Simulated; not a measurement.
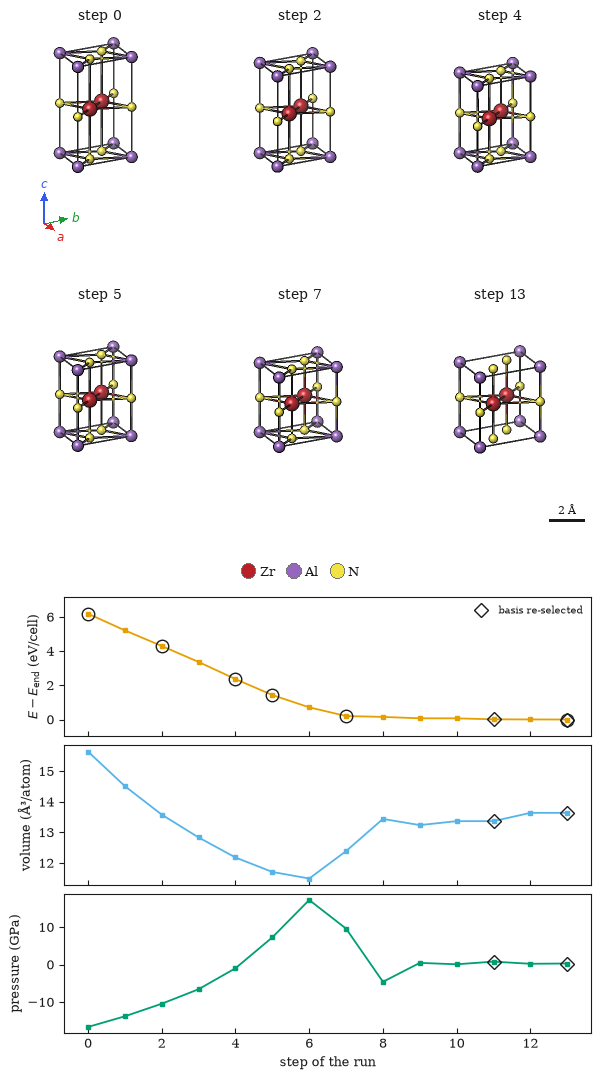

Frames of a relaxation of crystalline Zr$_{2}$AlN$_{3}$ (a generated structure, set up in P6/mmm) (coarse preliminary run), marked on the history of the run. The picture is a ball-and-stick view of the cell of the calculation, seen slightly off an axis.

All numbers below come from DFT PBE, scalar-relativistic, plane waves, PAW. Settings: plane-wave cutoff 420 eV; k-point mesh 6 × 6 × 4; occupations gaussian; smearing width 0.1 eV; no spin polarisation; cell and atoms relaxed; force threshold 0.04 eV/Å; at most 70 steps.

> What happens along the run?

Over 11 accepted moves (13 points after the start) the energy falls by 6.188 eV per cell of the calculation. All forces vanish by symmetry, so only the cell relaxes. Pressure: −16.65 GPa at the start and 0.28 GPa at the end. At 2 points the geometry stayed and the basis and grid were re-selected for the new cell (energy shift of 57.1 meV per cell of the calculation at most each time). The atoms keep their places relative to the cell (all moves are under 0.005 Å). Cell: a = b 4.301 → 4.806 Å (+11.7 %), c 5.858 → 4.090 Å (−30.2 %). Volume −12.8 %. Near-neighbour distances that change, for instance: N–Zr 2.929 → 2.045 Å, Al–N 2.929 → 2.045 Å, Al–N 2.483 → 2.775 Å, N–Zr 2.483 → 2.775 Å. New near contacts form, among them: Al–N (2.93 → 2.04 Å). The space group stays P6/mmm (No. 191). Energy changes below include the shifts from bases selected anew. From step 0 to 2: volume −13.2 %, energy −1.888 eV per cell of the calculation. From step 2 to 4: volume −10.3 %, energy −1.935 eV per cell of the calculation. From step 4 to 5: volume −3.9 %, energy −0.933 eV per cell of the calculation. From step 5 to 7: volume +5.8 %, energy −1.229 eV per cell of the calculation. From step 7 to 13: volume +10.1 %, energy −0.202 eV per cell of the calculation.

```
step  E − E(0), meV/atom  pressure, GPa  volume, Å³/atom                      note
   0                0.00         -16.65           15.642                          
   1             -162.96         -13.80           14.511                          
   2             -314.68         -10.45           13.580                          
   3             -470.56          -6.58           12.834                          
   4             -637.19          -0.98           12.178                          
   5             -792.75           7.26           11.706                          
   6             -912.55          17.23           11.490                          
   7             -997.52           9.59           12.387                          
   8            -1005.97          -4.60           13.439                          
   9            -1019.43           0.45           13.237                          
  10            -1019.89           0.08           13.366                          
  11            -1029.41           0.78           13.366  same geometry, new basis
  12            -1030.60           0.21           13.638                          
  13            -1031.27           0.28           13.638  same geometry, new basis
```

The PBE cell relaxation behind this (6 atoms in its input) took 2.6 min on one thread of Intel Xeon at 2.5 GHz (Skylake/Cascade Lake), with a peak memory of 0.4 GiB. Command: `dft run input.yaml --threads 1 --pin off --max-ram 2560MiB --backend cpu --events-out ev --progress --plain --runs-dir out`. The host was shared with other jobs. The program was a development build.
